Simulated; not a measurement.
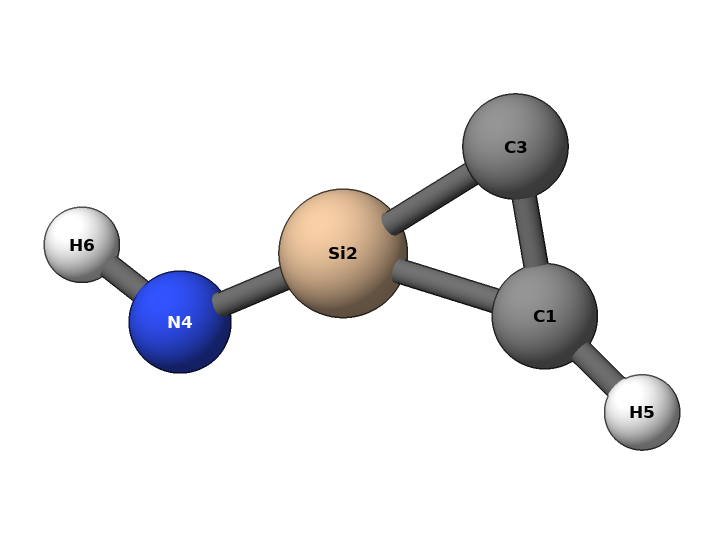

The questions are on Mulliken charges. The species is neutral and a spin doublet. The geometry was computed by an optimisation with PBE-D4/def2-SVP. No frequency run is at hand to confirm it as a minimum. Method: UKS PBE-D4/def2-SVP.

Question: Which atom carries the highest charge (most positive or least negative)?

Answer: Si2 (0.39 e).

Question: And the lowest?

Answer: N4 (−0.34 e).

Give the Mulliken charges atom by atom.

| atom | value (e) |
| --- | --- |
| C1 | −0.12 |
| Si2 | 0.39 |
| C3 | −0.15 |
| N4 | −0.34 |
| H5 | 0.07 |
| H6 | 0.14 |

Mulliken values depend strongly on the basis set and can even reverse the polarity of a bond.

The run behind this (6 atoms in its input) needed 16 s of wall time on 2 threads of Arm Neoverse V1. The host was shared, and the program was a development build.
